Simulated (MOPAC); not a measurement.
**PM6-D3H4 run of CH5GaO (SMILES C[O][GaH2])**

Aim: the adiabatic ionisation energy of CH5GaO at PM6-D3H4, from 2 runs. 

The calculation is run with MOPAC 23.2.5.

11 further runs of the same task are left out: 2 that didn't finish, 9 set aside as unsound or not needed.

### 1 The molecule

CH5GaO has 8 atoms, charge 0, and is taken as a singlet. SMILES: `C[O][GaH2]`. All atoms were displaced at random from a relaxed shape. The run starts from this shape.

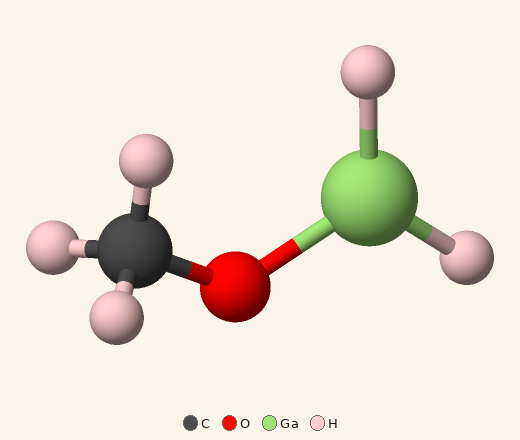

The structure, seen from a chosen angle (carbon dark grey, oxygen red, gallium green, hydrogen pink).

### 2 A structure relaxation at PM6-D3H4

The input, job.mop:

```
PM6-D3H4 MULLIK DISP GRADIENTS EF GNORM=0.02 CYCLES=300 AUX(PRECISION=6) THREADS=1
PM6-D3H4 optimise

C     -0.603562 +1     0.970739 +1    -0.420134 +1
O     -0.696855 +1    -0.272965 +1     0.217500 +1
Ga     0.718178 +1    -1.300620 +1     0.595697 +1
H     -1.195500 +1     0.970415 +1    -1.350001 +1
H      0.432930 +1     1.253154 +1    -0.675154 +1
H     -1.032670 +1     1.750152 +1     0.222120 +1
H      2.105433 +1    -0.736530 +1     0.139137 +1
H      0.341957 +1    -2.630466 +1     1.294288 +1
```

On the command line:

```
mopac job.mop
```

job.out, shortened:

```text
MOPAC v23.2.5
PM6-D3H4 CALCULATION RESULTS
[...]
 *  GNORM      - EXIT WHEN GRADIENT NORM DROPS BELOW 0.020
[...]
           Empirical Formula: C H5 O Ga  =     8 atoms
      MOLECULAR POINT GROUP   :   Cs
[...]
 CYCLE:     1 TIME:   0.008 TIME LEFT:  2.00D  GRAD.:    78.552 HEAT: -34.40419
[...]
 CYCLE:    93 TIME:   0.000 TIME LEFT:  2.00D  GRAD.:     0.025 HEAT: -39.64034
[...]
     SCF FIELD WAS ACHIEVED
[...]
                              SUM =        -39.64034 KCAL/MOL = FINAL HEAT OF FORMATION
          TOTAL ENERGY            =       -541.76721 EV
          ELECTRONIC ENERGY       =      -1376.86754 EV
          CORE-CORE REPULSION     =        835.10033 EV
          COSMO AREA              =        100.31 SQUARE ANGSTROMS
          COSMO VOLUME            =         83.31 CUBIC ANGSTROMS
          GRADIENT NORM           =          0.02516          =       0.00890 PER ATOM
          IONIZATION POTENTIAL    =         10.651610 EV
          HOMO LUMO ENERGIES (EV) =        -10.652 -0.269
          NO. OF FILLED LEVELS    =          9
          MOLECULAR WEIGHT        =        102.7849         POINT GROUP:  Cs
[...]
                             CARTESIAN COORDINATES
   1    C       -0.595123346     0.984881999    -0.443555485
   2    O       -0.676899898    -0.371192789    -0.017905018
   3   Ga        0.738051961    -1.279129799     0.665904353
   4    H       -1.647235231     1.191747194    -0.763150234
   5    H        0.100571867     1.079532385    -1.305130472
   6    H       -0.306417608     1.646517780     0.401127966
   7    H        2.002860662    -0.510046745     0.760750839
   8    H        0.228423164    -2.637241998     0.971567969
           Empirical Formula: C H5 O Ga  =     8 atoms
      MOLECULAR POINT GROUP   :   Cs
[...]
              NET ATOMIC CHARGES AND DIPOLE CONTRIBUTIONS
  ATOM NO.   TYPE          CHARGE      No. of ELECS.   s-Pop       p-Pop
    1          C          -0.157569        4.1576     1.10127     3.05630
    2          O          -0.474305        6.4743     1.80791     4.66639
    3         Ga          -0.051004        3.0510     1.29879     1.75221
    4          H           0.148658        0.8513     0.85134
    5          H           0.124635        0.8754     0.87536
    6          H           0.124001        0.8760     0.87600
    7          H           0.131323        0.8687     0.86868
    8          H           0.154261        0.8457     0.84574
 DIPOLE           X         Y         Z       TOTAL
 POINT-CHG.     1.946     0.616     0.326     2.067
 HYBRID        -0.453     0.289    -0.218     0.580
 SUM            1.493     0.905     0.108     1.749
[...]
 * JOB ENDED NORMALLY *
[...]
```

Run time: 0.4 s. Hardware: 1 thread of Intel Xeon Platinum 8259CL at 2.50GHz (Skylake/Cascade Lake), shared host.

The path in brief:

```tsv
step	energy from the first frame kept (eV)	largest force (eV/Å)
0	0.0000	2.0414
4	-0.1842	0.5080
8	-0.2057	0.2577
12	-0.2137	0.0746
16	-0.2162	0.0427
20	-0.2167	0.0097
24	-0.2168	0.0011
28	-0.2168	0.0010
32	-0.2168	0.0005
36	-0.2167	0.0187
40	-0.2168	0.0091
44	-0.2169	0.0107
48	-0.2176	0.0802
52	-0.2201	0.0851
56	-0.2237	0.0326
60	-0.2259	0.0782
64	-0.2268	0.0575
68	-0.2271	0.0099
72	-0.2271	0.0071
76	-0.2271	0.0202
80	-0.2271	0.0044
84	-0.2269	0.0507
88	-0.2271	0.0037
92	-0.2271	0.0007
```

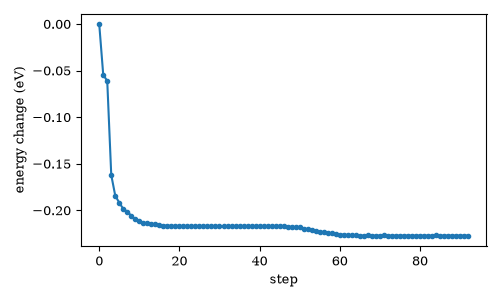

Energy along the run.

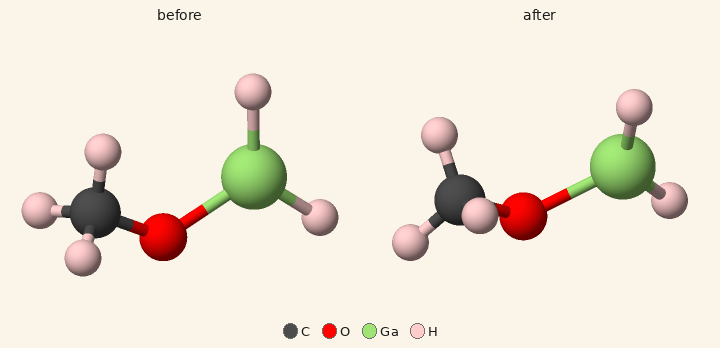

Before and after, at one scale.

After the run. Bond lengths: C1–O2 1.424 Å, O2–Ga3 1.815 Å, C1–H4 1.119 Å, C1–H5 1.111 Å, C1–H6 1.111 Å, Ga3–H7 1.483 Å, Ga3–H8 1.482 Å. Angles: C1–O2–Ga3 123.0°, O2–C1–H4 102.0°, O2–C1–H5 110.4°, O2–C1–H6 110.8°, O2–Ga3–H7 115.4°, O2–Ga3–H8 105.5°, H4–C1–H5 110.6°, H4–C1–H6 110.6°, H5–C1–H6 112.1°, H7–Ga3–H8 139.0°.

### 3 The doublet cation: a geometry optimisation at PM6-D3H4

The input, calc.mop:

```
CHARGE=1 DOUBLET CYCLES=300 DISP UHF GNORM=0.05 PM6-D3H4 AUX(PRECISION=9) THREADS=1
job CH5GaO

C     -0.595123 1     0.984882 1    -0.443555 1
O     -0.676900 1    -0.371193 1    -0.017905 1
Ga     0.738052 1    -1.279130 1     0.665904 1
H     -1.647235 1     1.191747 1    -0.763150 1
H      0.100572 1     1.079532 1    -1.305130 1
H     -0.306418 1     1.646518 1     0.401128 1
H      2.002861 1    -0.510047 1     0.760751 1
H      0.228423 1    -2.637242 1     0.971568 1
```

On the command line:

```
mopac calc.mop
```

calc.out, shortened:

```text
MOPAC v23.2.5
PM6-D3H4 CALCULATION RESULTS
[...]
 *  GNORM      - EXIT WHEN GRADIENT NORM DROPS BELOW 0.050
[...]
           Empirical Formula: C H5 O Ga  =     8 atoms
      MOLECULAR POINT GROUP   :   Cs
[...]
 CYCLE:     1 TIME:   0.023 TIME LEFT:  2.00D  GRAD.:   154.146 HEAT:  189.6010
[...]
 CYCLE:    64 TIME:   0.004 TIME LEFT:  2.00D  GRAD.:     0.043 HEAT:  174.4213
[...]
     SCF FIELD WAS ACHIEVED
[...]
                              SUM =        174.42128 KCAL/MOL = FINAL HEAT OF FORMATION
          TOTAL ENERGY            =       -532.46716 EV
          ELECTRONIC ENERGY       =      -1359.07641 EV
          CORE-CORE REPULSION     =        826.60925 EV
          COSMO AREA              =        101.90 SQUARE ANGSTROMS
          COSMO VOLUME            =         83.97 CUBIC ANGSTROMS
          GRADIENT NORM           =          0.04272          =       0.01510 PER ATOM
          IONIZATION POTENTIAL    =         16.783761 EV
          ALPHA SOMO LUMO (EV)    =        -17.811 -6.093
          BETA  SOMO LUMO (EV)    =        -16.784 -7.947
          NO. OF ALPHA ELECTRONS  =          9
          NO. OF BETA  ELECTRONS  =          8
          MOLECULAR WEIGHT        =        102.7849         POINT GROUP:  Cs
[...]
              NET ATOMIC CHARGES AND DIPOLE CONTRIBUTIONS
  ATOM NO.   TYPE          CHARGE      No. of ELECS.   s-Pop       p-Pop
    1          C          -0.277159        4.2772     1.13303     3.14413
    2          O          -0.042240        6.0422     1.84784     4.19440
    3         Ga           0.185051        2.8149     1.37712     1.43783
    4          H           0.270170        0.7298     0.72983
    5          H           0.270172        0.7298     0.72983
    6          H           0.197221        0.8028     0.80278
    7          H           0.198346        0.8017     0.80165
    8          H           0.198440        0.8016     0.80156
 DIPOLE           X         Y         Z       TOTAL
 POINT-CHG.    -1.546     3.192    -0.583     3.594
 HYBRID        -0.239     0.108    -0.346     0.434
 SUM           -1.785     3.300    -0.929     3.865
[...]
                    (S**2)  =    0.768867
[...]
 * JOB ENDED NORMALLY *
[...]
```

Run time: 0.3 s. Hardware: 1 thread of Intel Xeon Platinum 8259CL at 2.50GHz (Skylake/Cascade Lake), shared host.

Steps, from the record of the run:

```tsv
step	energy from the first frame kept (eV)	largest force (eV/Å)
0	0.0000	4.6705
3	-0.4210	0.7220
6	-0.4350	0.1180
9	-0.4429	0.2035
12	-0.4551	0.3122
15	-0.4965	0.3625
18	-0.5463	0.3719
21	-0.5854	0.2365
24	-0.6062	0.2552
27	-0.6244	0.1726
30	-0.6391	0.2024
33	-0.6440	0.0415
36	-0.6460	0.0921
39	-0.6528	0.1621
42	-0.6560	0.0781
45	-0.6575	0.0629
48	-0.6581	0.0262
51	-0.6582	0.0118
54	-0.6582	0.0061
57	-0.6582	0.0092
60	-0.6583	0.0027
63	-0.6583	0.0011
```

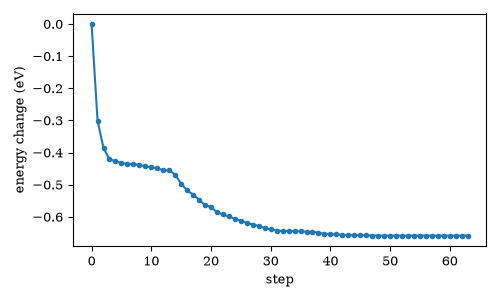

Energy along the run.

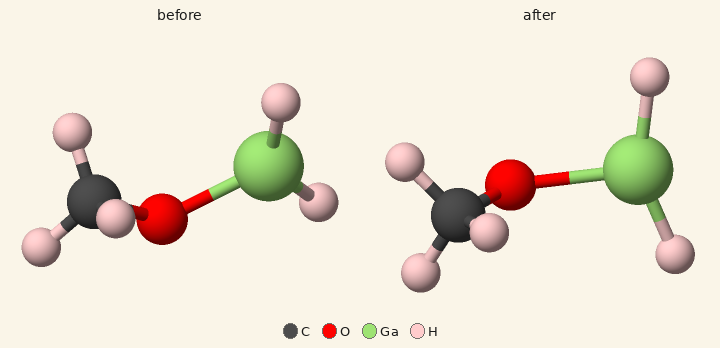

Before and after, at one scale.

After the run. Bond lengths: C1–O2 1.364 Å, O2–Ga3 1.961 Å, C1–H4 1.153 Å, C1–H5 1.153 Å, C1–H6 1.112 Å, Ga3–H7 1.493 Å, Ga3–H8 1.493 Å. Angles: C1–O2–Ga3 124.8°, O2–C1–H4 103.9°, O2–C1–H5 103.9°, O2–C1–H6 118.3°, O2–Ga3–H7 104.5°, O2–Ga3–H8 104.5°, H4–C1–H5 102.7°, H4–C1–H6 113.1°, H5–C1–H6 113.1°, H7–Ga3–H8 150.8°.

### 4 Results

At PM6-D3H4:

| quantity | value |
| --- | --- |
| run 1, PM6-D3H4: total energy at the end | -19.90958 Eh |
| run 1, PM6-D3H4: dipole moment | 1.75 D |
| run 1, PM6-D3H4: HOMO energy | -10.65 eV |
| run 1, PM6-D3H4: LUMO energy | -0.27 eV |
| run 1, PM6-D3H4: HOMO–LUMO gap | 10.38 eV |
| run 1, PM6-D3H4: dispersion energy | -1.68 kJ/mol |
| run 1, PM6-D3H4: heat of formation | -39.6 kcal/mol |
| doublet cation: total energy at the end | -19.56781 Eh |
| doublet cation: HOMO energy (over α and β) | -16.78 eV |
| doublet cation: LUMO energy (over α and β) | -7.95 eV |
| doublet cation: dispersion energy | -1.85 kJ/mol |
| doublet cation: heat of formation | 174.4 kcal/mol |
| doublet cation: ⟨S²⟩ | 0.769 |
| adiabatic ionisation energy (to the doublet cation, no zero-point term) | 9.283 eV |

What this shows: The adiabatic ionisation energy (to the doublet cation, no zero-point term) is 9.28 eV (214 kcal/mol). The optimisation (run 1, PM6-D3H4) took 92 steps and changed the energy by -0.227 eV. The optimisation (doublet cation) took 63 steps and changed the energy by -0.658 eV.
